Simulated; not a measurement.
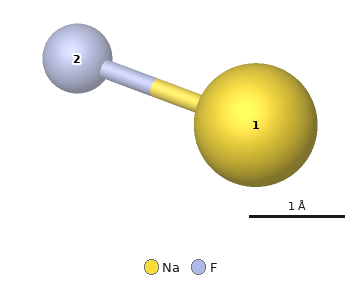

**Figure 1.** The input geometry (ball-and-stick view, seen at a tilt; atoms are numbered from 1 in the order of the input). Sticks mark near contacts. Bond lengths as drawn: F–Na 2.26 Å.

# Geometry relaxation of NaF

- system: NaF
- method: RHF/def2-TZVPD

Figures and captions count atoms from 1; the log counts them from 0 in places.

**The input**
```yaml
crystal:
  periodic: [false, false, false]
  atoms:
    - { symbol: Na, position_ang: [0.0, 0.0, 0.0] }
    - { symbol: F, position_ang: [2.26, 0.0, 0.0] }
basis:
  gaussian: { orbitals: def2-TZVPD }
hamiltonian:
  xc: hf
output:
  forces: true
relax:
  f_tol: 0.003
  max_steps: 120
```

Machine: 1 thread of Arm Neoverse V2, 112 GiB of memory available, shared host.

Launch command:
```bash
dft run input.yaml --threads 1 --pin off --max-ram 2560MiB --backend cpu --events-out ev --progress --plain --runs-dir out
```

**Log**
```
The last accepted step is kept in [file] (removed where the run ends without a failure and the disk answers)
Engine: dft, aarch64-unknown-linux-gnu
Functional definition: HF
  exchange = exact_x
  correlation = 0
587 factors; their error is unknown
mean field evaluation 1: about -7109.0895 eV, gradient 4.0e1 eV
mean field evaluation 2: about -7110.0970 eV, gradient 3.6e1 eV
mean field evaluation 4: about -7111.7165 eV, gradient 2.8e-1 eV
mean field evaluation 8: about -7111.8834 eV, gradient 9.0e-5 eV
mean field -7111.88342826 eV, -261.3568953807 hartree, gradient 8.3e-6 eV, S^2 0.000000; 0 other end points of the search recorded, 0 dependent functions left out
the calculation of the forces begins
reference -7111.88342826 eV, -261.3568953807 hartree; 10, 10 occupied and 65, 65 virtual orbitals, 587 factors
relax step   1: F+E_penalty+E_count = -7111.88342826 eV  Δ(F+E_penalty+E_count) = +0.000e0 eV  max|allowed force component| = 1.808e0 eV/Å  Δτ_max = 0.0000 Å  (31 SCF iters, accepted)
these checks for a lower state are left out or cut short: starts, cluster_reference, orbital_swaps, neighbouring_geometries, increment
587 factors; their error is unknown
mean field evaluation 16: about -7112.2521 eV, gradient 1.4e-1 eV
mean field -7112.25211583 eV, -261.3704443992 hartree, gradient 6.6e-6 eV, S^2 0.000000; 0 other end points of the search recorded, 0 dependent functions left out
the calculation of the forces begins
reference -7112.25211583 eV, -261.3704443992 hartree; 10, 10 occupied and 65, 65 virtual orbitals, 587 factors
relax step   2: F+E_penalty+E_count = -7112.25211583 eV  Δ(F+E_penalty+E_count) = -3.687e-1 eV  max|allowed force component| = 6.790e-1 eV/Å  Δτ_max = 0.1334 Å  (29 SCF iters, accepted)
these checks for a lower state are left out or cut short: starts, cluster_reference, orbital_swaps, neighbouring_geometries, increment
587 factors; their error is unknown
mean field -7112.27179051 eV, -261.3711674302 hartree, gradient 1.1e-5 eV, S^2 0.000000; 0 other end points of the search recorded, 0 dependent functions left out
the calculation of the forces begins
reference -7112.27179051 eV, -261.3711674302 hartree; 10, 10 occupied and 65, 65 virtual orbitals, 587 factors
relax step   3: F+E_penalty+E_count = -7112.27179051 eV  Δ(F+E_penalty+E_count) = -1.967e-2 eV  max|allowed force component| = 3.763e-1 eV/Å  Δτ_max = 0.0504 Å  (27 SCF iters, accepted)
these checks for a lower state are left out or cut short: starts, cluster_reference, orbital_swaps, neighbouring_geometries, increment
587 factors; their error is unknown
mean field evaluation 32: about -7112.2774 eV, gradient 1.6e-4 eV
mean field -7112.27738854 eV, -261.3713731541 hartree, gradient 9.5e-6 eV, S^2 0.000000; 0 other end points of the search recorded, 0 dependent functions left out
the calculation of the forces begins
reference -7112.27738854 eV, -261.3713731541 hartree; 10, 10 occupied and 65, 65 virtual orbitals, 587 factors
relax step   4: F+E_penalty+E_count = -7112.27738854 eV  Δ(F+E_penalty+E_count) = -5.598e-3 eV  max|allowed force component| = 2.670e-3 eV/Å  Δτ_max = 0.0151 Å  (27 SCF iters, accepted)
```

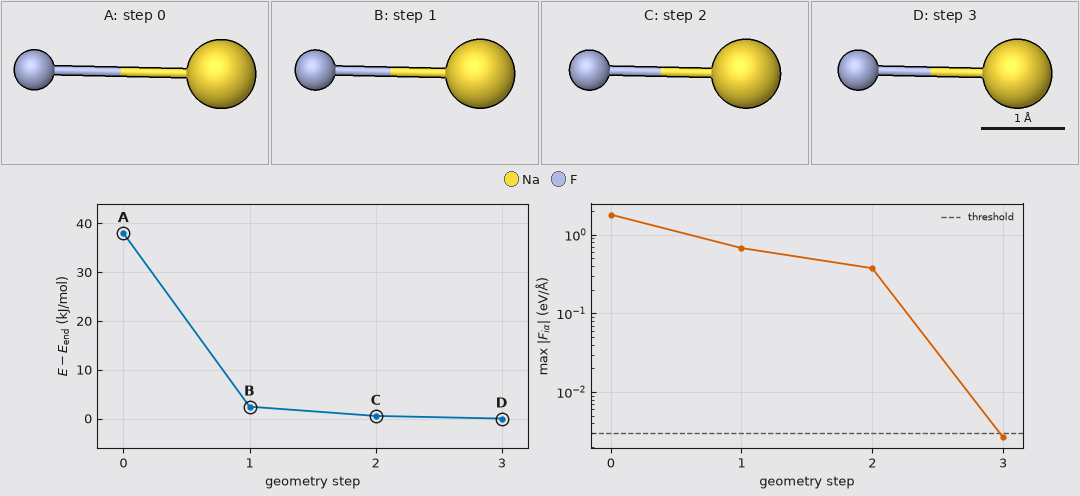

**Figure 2.** Frames of the relaxation (ball-and-stick view, seen at a tilt) above the curves, on which the letters mark them (the first geometry is step 0 here and step 1 in the log).

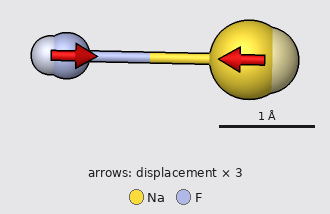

**Figure 3.** Start (faint) and end (solid) with the displacements as red arrows, magnified 3 times (ball-and-stick view, seen at a tilt). The two geometries are laid on each other by the best rigid fit. The energy falls by 38.0 kJ/mol in 3 geometry steps. Largest force component: 1.8 eV/Å at the start, 0.0027 eV/Å at the end. The largest moves after the best rigid fit, 0.17 Å, are those of Na1 and F2. By element the largest moves are Na 0.17 Å, F 0.17 Å. Among the contacts that change: Na1–F2 2.260 → 1.923 Å. (Atoms are counted from 1 in the order of the input.)

```
587 factors; their error is unknown
mean field -7112.27738854 eV, -261.3713731541 hartree, gradient 9.4e-6 eV, S^2 0.000000; 1 other end points of the search recorded, 0 dependent functions left out
the calculation of the forces begins
reference -7112.27738854 eV, -261.3713731541 hartree; 10, 10 occupied and 65, 65 virtual orbitals, 587 factors
Total energy: -7112.27738854 eV, -261.3713731541 hartree
Atom 0 at     0.168639    -0.000000     0.000000 Å, force    -0.002670     0.000000     0.000000 eV/Å
Atom 1 at     2.091361     0.000000    -0.000000 Å, force     0.002670    -0.000000    -0.000000 eV/Å
Dipole moment:    -1.735235    -0.000000    -0.000000 e Å
```

**Trajectory as extended XYZ (Å, eV, eV/Å), 4 frames, from step=1 to step=4**
```
2
Properties=species:S:1:pos:R:3:forces:R:3 step=1 energy=-7111.88343
Na    0.0000    0.0000    0.0000    1.8080   0.0000   0.0000
F     2.2600    0.0000    0.0000   -1.8080   0.0000   0.0000
2
Properties=species:S:1:pos:R:3:forces:R:3 step=2 energy=-7112.25212
Na    0.1334    0.0000    0.0000    0.6790   0.0000   0.0000
F     2.1266    0.0000    0.0000   -0.6790   0.0000   0.0000
2
Properties=species:S:1:pos:R:3:forces:R:3 step=3 energy=-7112.27179
Na    0.1838    0.0000    0.0000   -0.3763   0.0000   0.0000
F     2.0762    0.0000    0.0000    0.3763   0.0000   0.0000
2
Properties=species:S:1:pos:R:3:forces:R:3 step=4 energy=-7112.27739
Na    0.1686    0.0000    0.0000   -0.0027   0.0000   0.0000
F     2.0914    0.0000    0.0000    0.0027   0.0000   0.0000
```

**Key numbers**

| quantity | value |
| --- | --- |
| outcome | converged |
| total energy | −7112.2774 eV |
| mean-field energy | −7112.2774 eV |
| largest force (length of the vector) at the end | 0.003 eV/Å |
| wall time | 1.7 s |
| peak memory | 0.1 GiB |
